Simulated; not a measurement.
# N on Na(110): the work function

The potential energy of an electron, averaged over planes parallel to the surface, for a clean slab of Na(110) and one with N on its upper face (PBE-D3(BJ)). Zero is each slab's Fermi level.

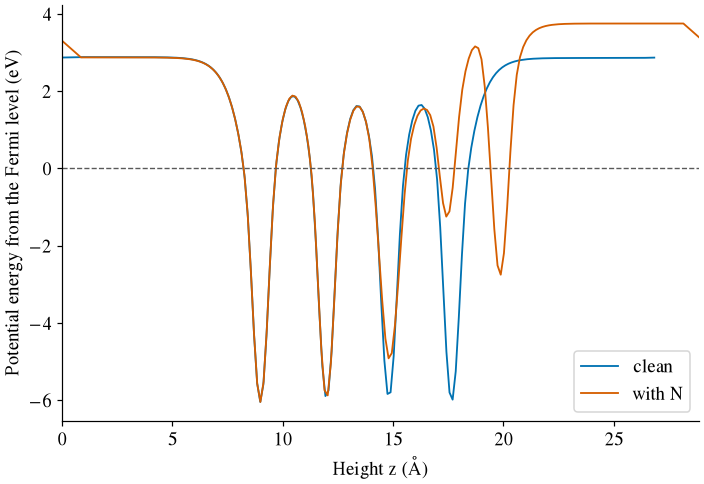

There is one N atom to 25.3 Å² of surface. N raises the work function of the covered face from 2.86 to 3.75 eV; the bare lower face of the same slab stays at 2.87 eV. A rise means that the layer carries a dipole with its negative end outwards, of 0.12 e Å for each adsorbate. The slopes at the cell's edges are the counter-step of the dipole correction.

Unless a measurement is named, the values are calculated.

What the underlying runs cost (PBE-D3(BJ), cutoff 420 eV), all on 4 threads of Arm Neoverse V1, shared host:

| run | formula | atoms | k-mesh | wall time |
| --- | --- | --- | --- | --- |
| relaxation of atoms | Na | 4 | 9×9×1 | 12 s |
| relaxation of atoms and DOS | Na8N | 18 | 5×5×1 | 7.7 min |
